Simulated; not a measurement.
## Scatterers in a linear Hg chain

Wanted: T(E), conductance and thermopower of the chain with each of a few defects.

Program: an electronic-structure code. Level of theory: DFT PBE, plane waves, PAW; relaxation of a chain's period, in the first sound run; inputs show where later runs differ. Results are calculated unless marked as measured.

## (1) Starting point

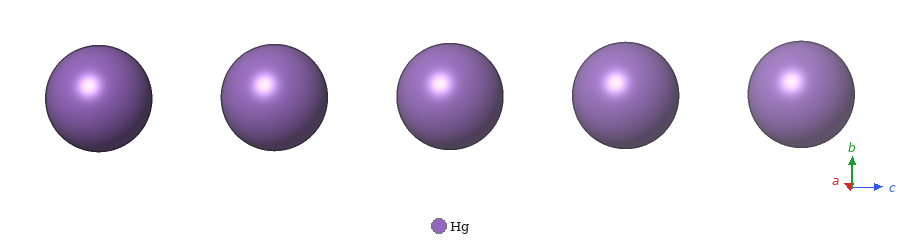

The starting structure, seen from the side, with the c axis across the page (mercury purple). 1×1×4 cells are drawn. Some periodic images of atoms are drawn too.

The cell holds 1 atom: 1 Hg. Cell: a = 7.500 Å, b = 7.500 Å, c = 2.455 Å, α = 90.0°, β = 90.0°, γ = 90.0°. Vacuum lies along a and b. The structure's axis is c.

## (2) Relaxation of atoms and period

Band widths follow the bond lengths, so the chain is relaxed first. The atoms and the third cell vector are free; the box across stays fixed as vacuum. Moments are seeded so that a magnetic state can form if it lies lower. A Fermi-Dirac smearing is set since the result may be a metal. The pressure printed is a third of the stress's trace over the whole box, vacuum included; only the stress along the axis is relaxed.

The input, input.yaml:

```yaml
crystal:
  lattice:
    - [7.5, 0.0, 0.0]
    - [0.0, 7.5, 0.0]
    - [0.0, 0.0, 2.4552]
  atoms:
    - { symbol: Hg, position: [0.5, 0.5, 0.0], spin: 0.5 }
magnetization:
  spin_polarized: true
kpoints:
  mp_grid: { grid: [1, 1, 33] }
scf:
  occupations: { method: fermi_dirac, width: 0.05 }
hamiltonian:
  xc: pbe
relax:
  cell: { fix: [a, b, alpha, beta, gamma] }
  max_steps: 60
```

Command:

```console
> dft run input.yaml --threads 4 --pin off --max-ram 8192MiB --backend cpu --events-out ev --progress --plain --runs-dir out
```

Numbers of over 12 decimals in the logs are rounded to 6 here.

The program printed:

```text
Engine: dft, x86_64-unknown-linux-gnu
Pseudopotentials: kind: paw
Pseudopotential: Hg, paw, valence charge 20, recommended cutoff 420 eV (normal), Hg.paw
Functional definition: PBE
  parameter kappa = 0.804
  parameter beta = 0.066725
  exchange = pbe_x(kappa = kappa, mu = beta*pi^2/3)
  correlation = pbe_c(beta = beta)
Crystal: 1 atoms, lattice volume = 138.105 Å³
Basis set: ecut = 420 eV, 2681 PW (Γ), exchange–correlation on 108×108×36 points (8 copies of the dense FFT grid, shifted against one another)
Bands: 15, of which v1, the nominal top of the filled ones, is band 10 counted from 1 (9 counted from 0)
Symmetry: 16 space group operations
Space group: P4/mmm (ITA 123), of the structure as read, at distance tolerance 5.2e-5 Å
Magnetic group: BNS 123.339 (UNI 999), of the structure as read, at distance tolerance 5.2e-5 Å
k-points: 17 of 33
Non-local potential: Hg, projectors of the file, l = 0: 3, l = 1: 2, l = 2: 2, l = 3: 1
PAW form: soft (Blöchl's): semilocal exchange-correlation on the pseudo side does not see the compensation charge
PAW one-centre angular grid: Hg, 590 points (default); XC on 64 Gauss nodes
Initial density: superposition of atomic densities (neutral atoms: chi_scale 0, normalization atom)
Starting moments: Σ|m| = 0.5 μB on 1 of 1 site
Initial wavefunctions: pseudopotential atomic-orbital guess
Functional: x = pbe(κ = 0.804, μ = 0.219515), c = pbe(β = 0.066725)
iter 1 solved again at ethr=6.18e-4 eV; its pass at ethr=3.10e-3 eV (dr2=1.24e-1 eV) is discarded
SCF iter   1: F=—  HF=-13812.595797 eV  |F-HF|=—  |Δ(HF+E_count)|=         —  Δρ=1.46e-2 (↑1.46e-2 ↓8.35e-3)  dr2=1.28e-1  dr2_m=1.45e-1  M=0.061 μB ∫|m|=0.061 μB  β_m=0.30  ethr=6.18e-4  ⟨swp⟩=1.0  Hψ=3574  notcnv=0
preconditioner: auto → LDOS  [metal: Δε(μ)=0.043 eV  Ē_g=11.232 eV  σ=0.050 eV  W_gap=0.21  n_scr=20 (ndim 8)  ℏωp=10.9 eV  f_vac=0.724  D(μ)=1.50/eV (n_scr^D=8)]
spin=Collinear: LDOS preconditioning applied to the charge; magnetization (m = ρ↑ − ρ↓) channel mixes plain (no charge-response kernel on spin).
SCF iter   2: F=—  HF=-13812.588179 eV  |F-HF|=—  |Δ(HF+E_count)|=   7.62e-3  Δρ=9.18e-3 (↑9.18e-3 ↓7.10e-3)  dr2=3.24e-2  dr2_m=7.42e-2  M=0.053 μB ∫|m|=0.053 μB  β_m=0.30  ethr=6.18e-4  ⟨swp⟩=2.6  Hψ=831  notcnv=0
SCF iter   3: F=—  HF=-13812.592867 eV  |F-HF|=—  |Δ(HF+E_count)|=   4.69e-3  Δρ=5.83e-3 (↑5.43e-3 ↓5.83e-3)  dr2=5.18e-3  dr2_m=3.78e-2  M=0.047 μB ∫|m|=0.047 μB  β_m=0.30  ethr=1.62e-4  ⟨swp⟩=2.4  Hψ=981  notcnv=0  defer=9
SCF iter   4: F=—  HF=-13812.597776 eV  |F-HF|=—  |Δ(HF+E_count)|=   4.91e-3  Δρ=3.95e-3 (↑3.95e-3 ↓3.88e-3)  dr2=2.24e-4  dr2_m=1.93e-2  M=0.041 μB ∫|m|=0.041 μB  β_m=0.30  ethr=2.59e-5  ⟨swp⟩=2.8  Hψ=983  notcnv=0  defer=16
SCF iter   5: F=—  HF=-13812.600120 eV  |F-HF|=—  |Δ(HF+E_count)|=   2.34e-3  Δρ=2.80e-3 (↑2.79e-3 ↓2.80e-3)  dr2=1.04e-4  dr2_m=9.86e-3  M=0.037 μB ∫|m|=0.037 μB  β_m=0.30  ethr=1.12e-6  ⟨swp⟩=2.1  Hψ=796  notcnv=0  defer=16
SCF iter   6: F=—  HF=-13812.601417 eV  |F-HF|=—  |Δ(HF+E_count)|=   1.30e-3  Δρ=2.00e-3 (↑2.00e-3 ↓1.99e-3)  dr2=6.41e-6  dr2_m=5.04e-3  M=0.033 μB ∫|m|=0.034 μB  β_m=0.30  ethr=5.21e-7  ⟨swp⟩=2.0  Hψ=848  notcnv=0  defer=16
SCF iter   7: F=—  HF=-13812.601978 eV  |F-HF|=—  |Δ(HF+E_count)|=   5.61e-4  Δρ=1.43e-3 (↑1.42e-3 ↓1.43e-3)  dr2=2.15e-6  dr2_m=2.58e-3  M=0.031 μB ∫|m|=0.031 μB  β_m=0.30  ethr=3.20e-8  ⟨swp⟩=2.5  Hψ=779  notcnv=0  defer=16
Mixer restart at iter 7: flushing history
spin-set hold released at iteration 7 (site moments contracting): the magnetisation degrees of freedom join the quasi-Newton model from the next iteration; the mixer history was flushed
SCF iter   8: F=—  HF=-13812.602267 eV  |F-HF|=—  |Δ(HF+E_count)|=   2.89e-4  Δρ=1.02e-3 (↑1.02e-3 ↓1.02e-3)  dr2=1.26e-6  dr2_m=1.32e-3  M=0.028 μB ∫|m|=0.028 μB  β_m=0.65  ethr=1.08e-8  ⟨swp⟩=2.1  Hψ=746  notcnv=0  defer=16
SCF iter   9: F=—  HF=-13812.602588 eV  |F-HF|=—  |Δ(HF+E_count)|=   3.21e-4  Δρ=3.09e-5 (↑2.92e-5 ↓3.09e-5)  dr2=1.30e-7  dr2_m=1.13e-6  M=0.019 μB ∫|m|=0.021 μB  β_m=0.82  ethr=6.29e-9  ⟨swp⟩=3.1  Hψ=1028  notcnv=0  defer=16
SCF iter  10: F=—  HF=-13812.602546 eV  |F-HF|=—  |Δ(HF+E_count)|=   4.22e-5  Δρ=2.72e-5 (↑2.44e-5 ↓2.72e-5)  dr2=4.89e-8  dr2_m=8.34e-7  M=0.016 μB ∫|m|=0.017 μB  β_m=0.91  ethr=5.00e-10  ⟨swp⟩=5.0  Hψ=1686  notcnv=0
SCF iter  11: F=—  HF=-13812.602558 eV  |F-HF|=—  |Δ(HF+E_count)|=   1.23e-5  Δρ=2.09e-5 (↑2.09e-5 ↓1.62e-5)  dr2=2.86e-7  dr2_m=3.75e-7  M=0.010 μB ∫|m|=0.011 μB  β_m=0.96  ethr=2.45e-10  ⟨swp⟩=5.3  Hψ=1767  notcnv=0
SCF iter  12: F=—  HF=-13812.602567 eV  |F-HF|=—  |Δ(HF+E_count)|=   8.75e-6  Δρ=5.92e-6 (↑3.38e-6 ↓5.92e-6)  dr2=8.51e-8  dr2_m=1.09e-8  M=0.001 μB ∫|m|=0.001 μB  β_m=0.98  ethr=2.45e-10  ⟨swp⟩=2.1  Hψ=1996  notcnv=0
SCF iter  13: F=—  HF=-13812.602567 eV  |F-HF|=—  |Δ(HF+E_count)|=   4.40e-8  Δρ=1.30e-6 (↑1.30e-6 ↓8.91e-7)  dr2=5.45e-9  dr2_m=8.11e-10  M=0.000 μB ∫|m|=0.000 μB  β_m=0.99  ethr=2.45e-10  ⟨swp⟩=4.1  Hψ=1480  notcnv=0
SCF iter  14: F=—  HF=-13812.602567 eV  |F-HF|=—  |Δ(HF+E_count)|=   1.36e-8  Δρ=4.03e-7 (↑4.03e-7 ↓2.82e-7)  dr2=6.07e-10  dr2_m=6.80e-11  M=0.000 μB ∫|m|=0.000 μB  β_m=0.99  ethr=2.73e-11  ⟨swp⟩=3.6  Hψ=1220  notcnv=0
SCF iter  15: F=-13812.602567 eV  HF=-13812.602567 eV  |F-HF|=0.00e0  |Δ(HF+E_count)|=   1.77e-9  Δρ=4.93e-8 (↑4.93e-8 ↓3.99e-8)  dr2=5.42e-12  dr2_m=9.30e-13  M=0.000 μB ∫|m|=0.000 μB  ethr=3.04e-12  ⟨swp⟩=3.1  Hψ=1203  notcnv=0
WARN: the starting moments were not kept: the SCF closed with an absolute magnetisation of 1.7e-5 μB, where they sum to 0.5 μB in size (1 site). That is at most 0.1 of that sum. Measured as dr2_m measures the in/out step, that magnetisation stands 1.4e-11 eV from none, at or under the dr2_threshold of 1.0e-7 eV: it is no larger than a step whose dr2_m would equal this threshold. The system may hold no moment; this SC [...]
SCF 1 converged in 15 iterations: F = -13812.602567 eV  dr2 = 5.42e-12
  greatest PAW one-centre occupation: 1.000 electrons in one spin orbital (limit 2), on the Hg atom at site 0 (counted from 0), in its partial waves of l = 0
relax step   1: F+E_penalty+E_count = -13812.60256729 eV  Δ(F+E_penalty+E_count) = +0.000e0 eV  max|allowed force component| = 0.000e0 eV/Å  Δτ_max = 0.0000 Å  P = +3.180 GPa  Ω = 138.105 Å³  fix = [a, b, alpha, beta, gamma]  reactions: a -0.022, b -0.022 GPa  (15 SCF iters, dr2 threshold 1.00e-7 eV, accepted)
Crystal: 1 atoms, lattice volume = 144.838 Å³
[...]
relax step  14: F+E_penalty+E_count = -13813.33089277 eV  Δ(F+E_penalty+E_count) = -2.098e-3 eV  max|allowed force component| = 0.000e0 eV/Å  Δτ_max = 0.0000 Å  P = -0.040 GPa  Ω = 192.842 Å³  fix = [a, b, alpha, beta, gamma]  reactions: a -0.090, b -0.090 GPa  stress off target by 6.13e-2 GPa on what of the cell is left free  SCF on the basis re-selected at this cell (its energy is not comparable with the rows above)  (13 SCF iters)
relax step  15: F+E_penalty+E_count = -13813.33148760 eV  Δ(F+E_penalty+E_count) = -5.948e-4 eV  max|allowed force component| = 0.000e0 eV/Å  Δτ_max = 0.0000 Å  P = -0.048 GPa  Ω = 195.180 Å³  energy of the carried Pulay correction = -9.508e-5 eV  fix = [a, b, alpha, beta, gamma]  reactions: a -0.089, b -0.089 GPa  (6 SCF iters, dr2 threshold 9.40e-9 eV, accepted)
relax step  16: F+E_penalty+E_count = -13813.33174074 eV  Δ(F+E_penalty+E_count) = -2.531e-4 eV  max|allowed force component| = 0.000e0 eV/Å  Δτ_max = 0.0000 Å  P = -0.057 GPa  Ω = 198.129 Å³  energy of the carried Pulay correction = -2.125e-4 eV  fix = [a, b, alpha, beta, gamma]  reactions: a -0.088, b -0.088 GPa  (6 SCF iters, accepted)
relax step  17: F+E_penalty+E_count = -13813.33173029 eV  Δ(F+E_penalty+E_count) = +1.045e-5 eV  max|allowed force component| = 0.000e0 eV/Å  Δτ_max = 0.0000 Å  P = -0.058 GPa  Ω = 198.924 Å³  energy of the carried Pulay correction = -2.436e-4 eV  fix = [a, b, alpha, beta, gamma]  reactions: a -0.088, b -0.088 GPa  (6 SCF iters, accepted)
iter 1 solved again at ethr=1.82e-8 eV; its pass at ethr=3.10e-3 eV (dr2=3.64e-6 eV) is discarded
SCF iter   1: F=—  HF=-13813.329487 eV  |F-HF|=—  |Δ(HF+E_count)|=         —  Δρ=6.09e-5 (↑6.09e-5 ↓6.09e-5)  dr2=1.37e-6  dr2_m=1.92e-13  M=0.000 μB ∫|m|=0.000 μB  β_m=0.30  ethr=1.82e-8  ⟨swp⟩=4.0  Hψ=4144  notcnv=0
preconditioner: auto → none  [insulator: Δε(μ)=3.196 eV  Ē_g=9.738 eV  σ=0.050 eV  W_gap=1.00  n_scr=14 (ndim 8)  ℏωp=9.1 eV  f_vac=0.733  D(μ)=0.00/eV (n_scr^D=0)  ε∞_Penn≈1.9]
SCF iter   2: F=—  HF=-13813.330629 eV  |F-HF|=—  |Δ(HF+E_count)|=   1.14e-3  Δρ=4.24e-5 (↑4.24e-5 ↓4.24e-5)  dr2=4.79e-7  dr2_m=8.89e-14  M=0.000 μB ∫|m|=0.000 μB  β_m=0.48  ethr=6.84e-9  ⟨swp⟩=2.0  Hψ=842  notcnv=0
SCF iter   3: F=—  HF=-13813.331732 eV  |F-HF|=—  |Δ(HF+E_count)|=   1.10e-3  Δρ=1.22e-5 (↑1.22e-5 ↓1.22e-5)  dr2=7.97e-8  dr2_m=1.45e-14  M=0.000 μB ∫|m|=0.000 μB  β_m=0.64  ethr=2.40e-9  ⟨swp⟩=3.0  Hψ=912  notcnv=0
SCF iter   4: F=—  HF=-13813.331833 eV  |F-HF|=—  |Δ(HF+E_count)|=   1.01e-4  Δρ=3.42e-6 (↑3.42e-6 ↓3.42e-6)  dr2=2.85e-8  dr2_m=9.35e-16  M=0.000 μB ∫|m|=0.000 μB  β_m=0.82  ethr=3.98e-10  ⟨swp⟩=3.0  Hψ=912  notcnv=0
SCF iter   5: F=—  HF=-13813.331864 eV  |F-HF|=—  |Δ(HF+E_count)|=   3.04e-5  Δρ=4.53e-7 (↑4.53e-7 ↓4.53e-7)  dr2=4.05e-9  dr2_m=3.39e-17  M=0.000 μB ∫|m|=0.000 μB  β_m=0.79  ethr=1.43e-10  ⟨swp⟩=3.0  Hψ=912  notcnv=0
SCF iter   6: F=—  HF=-13813.331864 eV  |F-HF|=—  |Δ(HF+E_count)|=   1.34e-7  Δρ=1.02e-7 (↑1.02e-7 ↓1.02e-7)  dr2=2.12e-10  dr2_m=5.46e-18  M=0.000 μB ∫|m|=0.000 μB  β_m=0.89  ethr=2.02e-11  ⟨swp⟩=2.0  Hψ=672  notcnv=0
SCF iter   7: F=—  HF=-13813.331945 eV  |F-HF|=—  |Δ(HF+E_count)|=   8.10e-5  Δρ=3.60e-7 (↑3.60e-7 ↓3.60e-7)  dr2=2.92e-9  dr2_m=1.77e-19  M=0.000 μB ∫|m|=0.000 μB  β_m=0.89  ethr=1.06e-12  ⟨swp⟩=4.0  Hψ=986  notcnv=0
SCF iter   8: F=—  HF=-13813.331945 eV  |F-HF|=—  |Δ(HF+E_count)|=  2.76e-10  Δρ=3.46e-7 (↑3.46e-7 ↓3.46e-7)  dr2=2.68e-9  dr2_m=1.90e-19  M=0.000 μB ∫|m|=0.000 μB  β_m=0.94  ethr=1.06e-12  ⟨swp⟩=1.7  Hψ=534  notcnv=0
SCF iter   9: F=—  HF=-13813.331945 eV  |F-HF|=—  |Δ(HF+E_count)|=  9.66e-10  Δρ=2.61e-7 (↑2.61e-7 ↓2.61e-7)  dr2=1.50e-9  dr2_m=1.59e-19  M=0.000 μB ∫|m|=0.000 μB  β_m=0.97  ethr=1.06e-12  ⟨swp⟩=2.3  Hψ=702  notcnv=0
SCF iter  10: F=—  HF=-13813.331945 eV  |F-HF|=—  |Δ(HF+E_count)|=  7.77e-10  Δρ=2.22e-7 (↑2.22e-7 ↓2.22e-7)  dr2=1.13e-9  dr2_m=5.35e-20  M=0.000 μB ∫|m|=0.000 μB  β_m=0.99  ethr=1.06e-12  ⟨swp⟩=2.0  Hψ=544  notcnv=0
SCF iter  11: F=—  HF=-13813.331945 eV  |F-HF|=—  |Δ(HF+E_count)|=   1.00e-9  Δρ=6.54e-8 (↑6.54e-8 ↓6.54e-8)  dr2=9.80e-11  dr2_m=1.58e-21  M=0.000 μB ∫|m|=0.000 μB  β_m=0.99  ethr=1.06e-12  ⟨swp⟩=2.0  Hψ=714  notcnv=0
SCF iter  12: F=-13813.331945 eV  HF=-13813.331945 eV  |F-HF|=1.82e-12  |Δ(HF+E_count)|=  9.64e-11  Δρ=1.19e-8 (↑1.19e-8 ↓1.19e-8)  dr2=3.17e-12  dr2_m=1.43e-22  M=0.000 μB ∫|m|=0.000 μB  ethr=1.00e-12  ⟨swp⟩=4.0  Hψ=2052  notcnv=0
the starting moments were not kept: the SCF closed with an absolute magnetisation of 3.3e-12 μB, where they sum to 0.5 μB in size (1 site). That is at most 0.1 of that sum. Measured as dr2_m measures the in/out step, that magnetisation stands 0 eV from none, at or under the dr2_threshold of 1.0e-11 eV: it is no larger than a step whose dr2_m would equal this threshold.
SCF 18 converged in 12 iterations: F = -13813.331945 eV  dr2 = 3.17e-12
relax step  18: F+E_penalty+E_count = -13813.33194507 eV  Δ(F+E_penalty+E_count) = -2.148e-4 eV  max|allowed force component| = 0.000e0 eV/Å  Δτ_max = 0.0000 Å  P = -0.059 GPa  Ω = 198.924 Å³  fix = [a, b, alpha, beta, gamma]  reactions: a -0.089, b -0.089 GPa  stress off target by 7.91e-4 GPa on what of the cell is left free  SCF on the basis re-selected at this cell (its energy is not comparable with the rows above)  (12 SCF iters)
basis re-selected at this cell: Δ(F+E_penalty+E_count) = -2.148e-4 eV, ΔP = -0.001 GPa vs the last step (what re-selecting the basis moved, of the pressure what is left beyond the Pulay correction that the steps carried, after the strain that the cell walked since its last selection, with what the two solves' SCF thresholds leave and, on support functions, any second-order correction that the steps lacked; it is no measure of the basis error at this ecutwfc). This SCF's stress stands 7.91e-4 GPa from its target on what of the cell is left free (relax.cell.stress_tol is 5.00e-2 GPa) and its largest allowed force component is 0.00e0 eV/Å (relax.f_tol is 1.00e-2 eV/Å): [rest of the remark cut]
SCF converged after 12 iterations
Magnetization: 0.0000 μB (10.0000 up, 10.0000 down)
Absolute magnetization: 0.0000 μB (∫|ρ↑−ρ↓|, with the PAW one-centre terms)
Spin contamination: 0.0000 ħ² per cell (⟨S²⟩ above its minimum at these occupations)
Per-site moments (μB) at R_I (Å): [(-5.74553031223387e-13, 1.458775)]
Free energy (F): -13813.331945 eV
Harris-Foulkes:  -13813.331945 eV  (|F-HF|=1.82e-12)
Internal energy: -13813.331945 eV  (E = F + TS)
E sigma→0 (E₀):  -13813.331945 eV
Fermi energy:    -1.770724 eV
--- Per-component energies (eV) ---
  E_band       = -703.959911
  E_kinetic    = 605.384738
  E_local      = -5778.315316  (includes V_loc(G=0)·N_el)
  E_nonlocal   = 73.145981
  E_hartree    = 2551.592903
  E_xc         = -219.689040
  E_vxc        = -260.956048  (∫ρ·V_xc dr)
  E_paw        = -9946.596143  (= ΣΔE_a)
  E_vpaw       = -446.405848  (= ΣTr[D̂ρ^β])
  E_aug_tail   = 0.000928  (compensation charges beyond the density's cutoff)
  E_ewald      = -1098.855996
  E_smearing   = -0.000000  (= −TS)
  E_closure    = 0.000000  (closes the sum)
  Σ components = -13813.331945   (vs F -13813.331945, Δ=0.00e0)
--- Forces (eV/Å), atoms counted from 1 ---
  atom   1  Hg     0.00000000     0.00000000     0.00000000
  max |Σ_I F_I| component: 5.05e-29 eV/Å
--- Stress (GPa, compression-positive) ---
       -0.088758       0.000000       0.000000
        0.000000      -0.088758       0.000000
        0.000000       0.000000      -0.000791
  P = ⅓ Tr σ = -0.0594 GPa (-0.594 kbar)
--- Relaxed structure (15 steps of the walk, 15 accepted, 3 SCFs on fresh bases) ---
  F+E_penalty+E_count = -13813.33194507 eV   max|allowed force component| = 0.000e0 eV/Å   (the final SCF, on the basis selected at the relaxed cell)
  cell:  # Å, volume = 198.9238 Å³
    - [7.5, 0.0, 0.0]
    - [0.0, 7.5, 0.0]
    - [0.0, 0.0, 3.536424]
  atoms:
    - { symbol: Hg, position: [0.5, 0.5, 0.0] }
```

The job ended after 34 s (4 threads of Intel Xeon Platinum 8259CL at 2.50GHz (Skylake/Cascade Lake), shared host; peak memory 0.54 GiB; 1.8 min of CPU time).

Step by step:

| step | energy less that of the first step (eV) | largest force component (eV/Å) | pressure (GPa) | volume (Å³) |
| --- | --- | --- | --- | --- |
| 1 | 0.0000 | 0.0000 | 3.18 | 138.10 |
| 2 | -0.2904 | 0.0000 | 1.63 | 144.84 |
| 3 | -0.4598 | 0.0000 | 1.02 | 151.57 |
| 4 | -0.5712 | 0.0000 | 0.60 | 158.48 |
| 5 | -0.6316 | 0.0000 | 0.19 | 165.38 |
| 6 | -0.6432 | 0.0000 | -0.12 | 170.24 |
| 7 | -0.6433 | 0.0000 | -0.10 | 169.94 |
| 8* | -0.6770 | 0.0000 | 0.23 | 169.94 |
| 9 | -0.6979 | 0.0000 | 0.13 | 174.58 |
| 10 | -0.7160 | 0.0000 | 0.04 | 181.32 |
| 11 | -0.7247 | 0.0000 | -0.02 | 188.22 |
| 12 | -0.7262 | 0.0000 | -0.06 | 192.37 |
| 13 | -0.7262 | 0.0000 | -0.06 | 192.84 |
| 14* | -0.7283 | 0.0000 | -0.04 | 192.84 |
| 15 | -0.7289 | 0.0000 | -0.05 | 195.18 |
| 16 | -0.7292 | 0.0000 | -0.06 | 198.13 |
| 17 | -0.7292 | 0.0000 | -0.06 | 198.92 |
| 18* | -0.7294 | 0.0000 | -0.06 | 198.92 |

Relaxation steps marked * repeat the geometry before them on a plane-wave basis chosen anew for their cell, so energy and pressure can jump there.

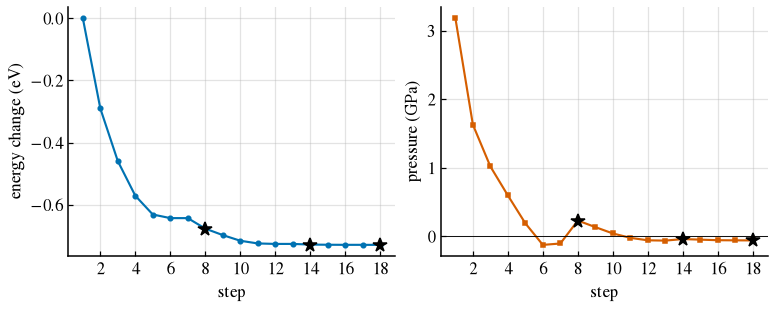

Energy and pressure along the relaxation. Stars mark steps on a basis chosen anew.

| cell as run | before | after | change |
| --- | --- | --- | --- |
| c (Å) | 2.455 | 3.536 | +44.0 % |

The relaxed structure:

```xyz
1
Lattice="7.5000 0.0000 0.0000 0.0000 7.5000 0.0000 0.0000 0.0000 3.5364" Properties=species:S:1:pos:R:3
Hg    3.7500    3.7500    0.0000
```

Numbers from this step:

| Property | Result |
| --- | --- |
| cell length along the wire | 3.536 Å |

The cell's length comes to 3.536 Å with no moment. That is +44 % against the start, more than a small adjustment.

The cell grew by 44.0 % in its periodic edges.

(Part 1 of 6 ends here.)

[Logs are printed without paths, hosts, clocks, repeated set-up lines and the standing remarks that a program may print on its own settings, such as how far it seeks lower states.]

[Hosts, paths, dates, database ids (printed as entryN), source tags and the programs' standing remarks are cut or masked in the printed files.]
